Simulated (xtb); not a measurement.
# Run report: C2H6BFN, property calculation

The run: property calculation of C2H6BFN, multiplicity 4, SMILES [NH]BCCF. Method and program: GFN1-xTB (xtb 6.7.1 later snapshot).

The geometry comes from this level: GFN2-xTB.

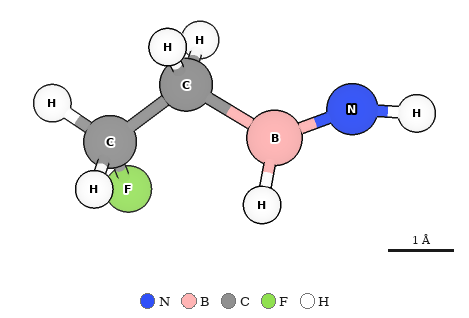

Figure 1. The input geometry (ball-and-stick view, seen at a tilt). Bond lengths as drawn: B–C 1.63 Å, B–H 1.19 Å, B–N 1.30 Å, C–C 1.52 Å, C–F 1.38 Å, C–H 1.09 to 1.10 Å and H–N 0.99 Å.

## Key numbers

| quantity | value |
| --- | --- |
| outcome | converged |
| electrons treated | 29 |
| total energy | −16.886010 hartree |
| dispersion energy | −0.002915 hartree |
| basis functions | 32 |
| dipole moment | 2.30 D |
| hardware | 1 thread of Arm Neoverse V2, 24 GiB of memory available, shared host |
| peak memory | 0.072 GiB |

## Input file (mol.coord)
```
$coord
     -1.653661537138      1.480241370681      3.743339583010  n
     -0.140784596285      1.308408574168      1.805217572333  b
      0.177029543355     -1.237184796531      0.099229518804  c
      0.692924775378     -0.735689277578     -2.672942014238  c
     -1.281215415235      0.556429857396     -3.769587878881  f
     -2.460631284136      2.387328807762      5.175355142990  h
      1.189790465326      2.997181222701      1.172745135682  h
     -1.535402476258     -2.361231689981      0.281758165182  h
      1.751454864087     -2.320980523527      0.863869400611  h
      2.379732108741      0.429270186470     -2.957496974084  h
      0.880763552166     -2.503773731562     -3.741487651408  h
$end
```

## File xtb.inp
```
$chrg 0
$spin 3
$end
```

Run as:
```bash
xtb mol.coord --norestart --gfn 1 --input xtb.inp --lmo > mol.out 2> xtb.err
```

## What the program printed
```
* xtb version 6.7.1
   ID    Z sym.   atoms
    1    7 n      1
    2    5 b      2
    3    6 c      3, 4
    4    9 f      5
    5    1 h      6-11

           -------------------------------------------------
          |                Calculation Setup                |
           -------------------------------------------------

          program call               : xtb mol.coord --norestart --gfn 1 --input xtb.inp --lmo
          coordinate file            : mol.coord
          omp threads                :                     1

           -------------------------------------------------
          |                 G F N 1 - x T B                 |
           -------------------------------------------------

      * Hamiltonian:
        H0-scaling (s, p, d)           1.850000    2.250000    2.000000
        zeta-weighting                 0.000000
      * Dispersion:
        s8                             2.400000
        a1                             0.630000
        a2                             5.000000
        s9                             0.000000
      * Repulsion:
        kExp                           1.500000
        rExp                           1.000000
      * Coulomb:
        alpha                          2.000000
        third order                    atomic
        anisotropic                    false
      * Halogen bond correction:
        rad-scale                      1.300000
        damping                        0.440000

          ...................................................
          :                      SETUP                      :
          :.................................................:
          :  # basis functions                  32          :
          :  # atomic orbitals                  32          :
          :  # shells                           22          :
          :  # electrons                        29          :
          :  # halogen bonds                     0          :
          :  max. iterations                   250          :
          :  Hamiltonian                  GFN1-xTB          :
          :  restarted?                      false          :
          :  GBSA solvation                  false          :
          :  PC potential                    false          :
          :  electronic temp.          300.0000000     K    :
          :  accuracy                    1.0000000          :
          :  -> integral cutoff          0.2500000E+02      :
          :  -> integral neglect         0.1000000E-07      :
          :  -> SCF convergence          0.1000000E-05 Eh   :
          :  -> wf. convergence          0.2000000E-04 e    :
          :  Broyden damping             0.4000000          :
          :  net charge                          0          :
          :  unpaired electrons                  3          :
          ...................................................

 iter      E             dE          RMSdq      gap      omega  full diag
   1    -16.9823435 -0.169823E+02  0.822E+00    0.97       0.0  T
   2    -16.8739681  0.108375E+00  0.580E+00    1.25       1.0  T
   3    -16.6022367  0.271731E+00  0.451E+00    0.74       1.0  T
   4    -17.0451525 -0.442916E+00  0.206E+00    2.26       1.0  T
   5    -17.0554700 -0.103175E-01  0.103E+00    1.99       1.0  T
   6    -17.0605228 -0.505286E-02  0.381E-01    1.63       1.0  T
   7    -17.0607468 -0.224007E-03  0.239E-01    1.61       1.0  T
   8    -17.0610359 -0.289014E-03  0.273E-02    1.53       1.1  T
   9    -17.0610335  0.239368E-05  0.232E-02    1.52       1.3  T
  10    -17.0610419 -0.844233E-05  0.285E-03    1.51      10.6  T
  11    -17.0610417  0.182232E-06  0.460E-03    1.51       6.6  T
  12    -17.0610419 -0.166319E-06  0.219E-03    1.51      13.8  T
  13    -17.0610419 -0.436781E-07  0.107E-03    1.51      28.2  T
  14    -17.0610419 -0.183911E-07  0.175E-04    1.51     172.2  T
  15    -17.0610419 -0.413241E-09  0.806E-06    1.51    3741.5  T

   *** convergence criteria satisfied after 15 iterations ***

         #    Occupation            Energy/Eh            Energy/eV
      -------------------------------------------------------------
         1        2.0000           -0.8350706             -22.7234
       ...           ...                  ...                  ...
        10        2.0000           -0.5033220             -13.6961
        11        2.0000           -0.4914818             -13.3739
        12        2.0000           -0.4771872             -12.9849
        13        1.9287           -0.4646957             -12.6450
        14        1.0713           -0.4598188             -12.5123
        15        1.0000           -0.3969391             -10.8013
        16        1.0000           -0.1776258              -4.8334 (HOMO)
        17                         -0.1219766              -3.3192 (LUMO)
        18                         -0.1163773              -3.1668
        19                         -0.1089363              -2.9643
        20                         -0.0827651              -2.2522
        21                         -0.0583079              -1.5866
       ...                                ...                  ...
        32                          0.8069915              21.9594
      -------------------------------------------------------------
                  HL-Gap            0.0556492 Eh            1.5143 eV
             Fermi-level           -0.3060292 Eh           -8.3275 eV

 localization/xTB-IFF output generation
 averaging CT terms over            1  occ. levels
 averaging CT terms over            2  virt. levels
 dipole moment (au) with gauge at origin
     X       Y       Z
   0.3184  -0.1811   0.8254  total (Debye):    2.295
cpu  time for init local
 initialization of trafo matrix to unity
iteration     50  convergence  0.63986038D-04
iteration    100  convergence  0.10437776D-04
iteration    150  convergence  0.16263995D-05

 converged in    163 iterations, threshold :   0.99802988D-06
 lmo centers(Z=2) and atoms on file <lmocent.coord>
 LMO Fii/eV  ncent    charge center   contributions...
    1 sigma -18.49   1.76  -0.57348   0.09166  -3.36602    5  F :  0.68    4  C :  0.33
    2 sigma -17.71   1.92  -2.08164   2.06521   4.53063    1  N :  0.61    6  H :  0.39
    3 LP    -16.22   1.01  -0.74627   1.83330  -4.22558    5  F :  0.99
    4 LP    -16.22   1.02  -1.75172  -0.26991  -4.87095    5  F :  0.99
    5 LP    -16.18   1.01  -2.29852   0.72702  -2.75280    5  F :  0.99
    6 pi    -15.86   1.58  -1.08949   1.76948   3.18473    1  N :  0.75    2  B :  0.26
    7 sigma -15.43   1.97   0.81638  -1.91664  -3.37458    4  C :  0.51   11  H :  0.49
    8 sigma -15.41   1.97   1.81289   0.03687  -2.85100    4  C :  0.52   10  H :  0.49
    9 sigma -15.36   1.93   0.42896  -0.95965  -1.31467    4  C :  0.54    3  C :  0.48
   10 sigma -14.87   1.98   1.22920  -1.96207   0.57844    3  C :  0.50    9  H :  0.50
   11 sigma -14.86   1.98  -0.95175  -1.97573   0.21296    3  C :  0.51    8  H :  0.49
   12 sigma -13.51   1.84   0.03862  -0.19845   0.74959    3  C :  0.63    2  B :  0.38
   13 LP    -13.37   1.06  -2.85512   0.74002   2.69875    1  N :  0.97
   14 LP    -13.14   1.04  -0.90399   0.09680   4.37365    1  N :  0.98
   15 sigma -12.94   1.90   0.89639   2.61964   1.29801    7  H :  0.62    2  B :  0.38
   16 LP     -6.07   1.08  -2.40464   1.10414   0.58719    2  B :  0.96
 starting deloc pi regularization ...
 thr    2.2000000000000002      # pi deloc LMO           1
 files:
 coordprot.0/xtbscreen.xyz/xtblmoinfo/lmocent.coord
 with protonation site input, xtbdock and
 LMO center info written

 SCC (total)                   0 d,  0 h,  0 min,  0.008 sec
 SCC setup                      ...        0 min,  0.000 sec (  0.791%)
 Dispersion                     ...        0 min,  0.000 sec (  0.364%)
 classical contributions        ...        0 min,  0.000 sec (  0.080%)
 integral evaluation            ...        0 min,  0.001 sec ( 13.430%)
 iterations                     ...        0 min,  0.002 sec ( 29.224%)
 molecular gradient             ...        0 min,  0.002 sec ( 26.265%)
 printout                       ...        0 min,  0.002 sec ( 29.707%)

         :::::::::::::::::::::::::::::::::::::::::::::::::::::
         ::                     SUMMARY                     ::
         :::::::::::::::::::::::::::::::::::::::::::::::::::::
         :: total energy             -16.886009871350 Eh    ::
         :: gradient norm              0.276797911357 Eh/a0 ::
         :: HOMO-LUMO gap              1.514291051763 eV    ::
         ::.................................................::
         :: SCC energy               -17.061041945260 Eh    ::
         :: -> electrostatic           0.028371607905 Eh    ::
         :: repulsion energy           0.177947325472 Eh    ::
         :: dispersion energy         -0.002915251562 Eh    ::
         :: halogen bond corr.         0.000000000000 Eh    ::
         :: add. restraining           0.000000000000 Eh    ::
         :: total charge              -0.000000000000 e     ::
         :::::::::::::::::::::::::::::::::::::::::::::::::::::

           -------------------------------------------------
          |                Property Printout                |
           -------------------------------------------------

    * Orbital Energies and Occupations

         #    Occupation            Energy/Eh            Energy/eV
      -------------------------------------------------------------
         1        2.0000           -0.8350706             -22.7234
       ...           ...                  ...                  ...
         4        2.0000           -0.6204228             -16.8826
         5        2.0000           -0.5929904             -16.1361
         6        2.0000           -0.5802772             -15.7901
         7        2.0000           -0.5745388             -15.6340
         8        2.0000           -0.5474663             -14.8973
         9        2.0000           -0.5206840             -14.1685
        10        2.0000           -0.5033220             -13.6961
        11        2.0000           -0.4914818             -13.3739
        12        2.0000           -0.4771872             -12.9849
        13        1.9287           -0.4646957             -12.6450
        14        1.0713           -0.4598188             -12.5123
        15        1.0000           -0.3969391             -10.8013
        16        1.0000           -0.1776258              -4.8334 (HOMO)
        17                         -0.1219766              -3.3192 (LUMO)
        18                         -0.1163773              -3.1668
        19                         -0.1089363              -2.9643
        20                         -0.0827651              -2.2522
        21                         -0.0583079              -1.5866
        22                         -0.0550435              -1.4978
        23                         -0.0166236              -0.4524
        24                          0.1134925               3.0883
        25                          0.1326894               3.6107
        26                          0.2420092               6.5854
        27                          0.2994031               8.1472
       ...                                ...                  ...
        32                          0.8069915              21.9594
      -------------------------------------------------------------
                  HL-Gap            0.0556492 Eh            1.5143 eV
             Fermi-level           -0.3060292 Eh           -8.3275 eV

  Mulliken/CM5 charges         n(s)   n(p)   n(d)
     1     -0.22992 -0.44626   1.542  3.688  0.000
     2     -0.02662 -0.20357   0.825  2.202  0.000
     3     -0.06768 -0.11447   1.059  3.009  0.000
     4      0.20938  0.12909   1.031  2.760  0.000
     5     -0.28301 -0.31197   1.829  5.454  0.000
     6      0.23729  0.43614   0.763  0.000  0.000
     7      0.03098  0.14581   0.969  0.000  0.000
     8      0.04949  0.11228   0.951  0.000  0.000
     9      0.02077  0.08136   0.979  0.000  0.000
    10      0.02593  0.08280   0.974  0.000  0.000
    11      0.03340  0.08878   0.967  0.000  0.000

Wiberg/Mayer (AO) data.
largest (>0.10) Wiberg bond orders for each atom

 ---------------------------------------------------------------------------
     #   Z sym  total        # sym  WBO       # sym  WBO       # sym  WBO
 ---------------------------------------------------------------------------
     1   7      2.301 --     2      1.062     6      0.910     7      0.146
                             3      0.118
     2   5      2.761 --     1      1.062     3      0.819     7      0.722
     3   6      3.918 --     4      0.997     8      0.957     9      0.943
                             2      0.819     1      0.118
     4   6      3.860 --     3      0.997    10      0.969    11      0.951
                             5      0.901
     5   9      0.999 --     4      0.901
     6   1      0.947 --     1      0.910
     7   1      0.934 --     2      0.722     1      0.146
     8   1      1.004 --     3      0.957
     9   1      1.050 --     3      0.943
    10   1      1.023 --     4      0.969
    11   1      1.009 --     4      0.951
 ---------------------------------------------------------------------------

Topologies differ in total number of bonds
Writing topology from bond orders to xtbtopo.mol

 dipole moment from electron density (au)
     X       Y       Z
   0.3184  -0.1811   0.8254  total (Debye):    2.295

           -------------------------------------------------
          | TOTAL ENERGY              -16.886009871350 Eh   |
          | GRADIENT NORM               0.276797911357 Eh/α |
          | HOMO-LUMO GAP               1.514291051763 eV   |
           -------------------------------------------------

------------------------------------------------------------------------
------------------------------------------------------------------------
 total:
 *  cpu-time:     0 d,  0 h,  0 min,  0.012 sec
 * ratio c/w:     1.000 speedup
 SCF:
 *  cpu-time:     0 d,  0 h,  0 min,  0.008 sec
 * ratio c/w:     1.000 speedup
```

## File xtblmoinfo
```
11
 7       -1.6536615371        1.4802413707        3.7433395830 -0.2299202999E+00
 5       -0.1407845963        1.3084085742        1.8052175723 -0.2662282621E-01
 6        0.1770295434       -1.2371847965        0.0992295188 -0.6768018426E-01
 6        0.6929247754       -0.7356892776       -2.6729420142  0.2093754519E+00
 9       -1.2812154152        0.5564298574       -3.7695878789 -0.2830106129E+00
 1       -2.4606312841        2.3873288078        5.1753551430  0.2372897940E+00
 1        1.1897904653        2.9971812227        1.1727451357  0.3097892061E-01
 1       -1.5354024763       -2.3612316900        0.2817581652  0.4948870725E-01
 1        1.7514548641       -2.3209805235        0.8638694006  0.2076503730E-01
 1        2.3797321087        0.4292701865       -2.9574969741  0.2593256511E-01
 1        0.8807635522       -2.5037737316       -3.7414876514  0.3340344707E-01
   16    0.90304477   -0.11917696   -0.17762580  -17.06104195
 1       -0.5734845400        0.0916562378       -3.3660159111
 1       -2.0816445351        2.0652127266        4.5306262970
 2       -1.1140464544        0.9554527402       -3.9120862484
 2       -1.4282476902        0.2981999516       -4.1137642860
 2       -1.5991216898        0.6097401381       -3.4518413544
 3       -1.0894874334        1.7694760561        3.1847319603
 1        0.8163832426       -1.9166432619       -3.3745813370
 1        1.8128936291        0.0368705504       -2.8510034084
 1        0.4289563894       -0.9596486688       -1.3146725893
 1        1.2291995287       -1.9620717764        0.5784448981
 1       -0.9517536759       -1.9757289886        0.2129632533
 1        0.0386229753       -0.1984498352        0.7495914698
 2       -2.0291163921        1.2489228249        3.4169051647
 2       -1.4193894863        1.0479172468        3.9403111935
 1        0.8963870406        2.6196434498        1.2980140448
 2       -0.0517320670        1.1818597317        1.7026294470
  0.150854  0.782092  0.002049  0.011504  0.000346  0.000136  0.000165  0.005024  0.039722  0.005005
  0.003101
  0.013365  0.002382  0.003555  0.040781  0.004590  0.475926  0.003125  0.006560  0.015085  0.203892
  0.230738
```

## Standard error
```
normal termination of xtb
```

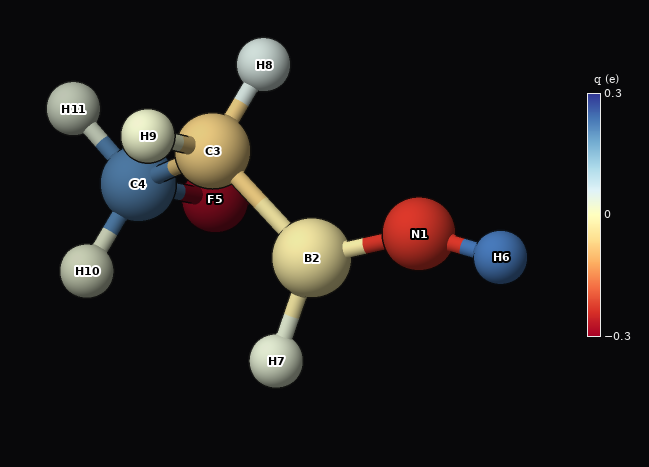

Figure 2. Mulliken charges, as the colour of each atom (ball-and-stick view, seen at a tilt; atoms are numbered from 1 in the order of the input). By element: N −0.23, B −0.03, C −0.07 to +0.21, F −0.28 and H +0.02 to +0.24 e.
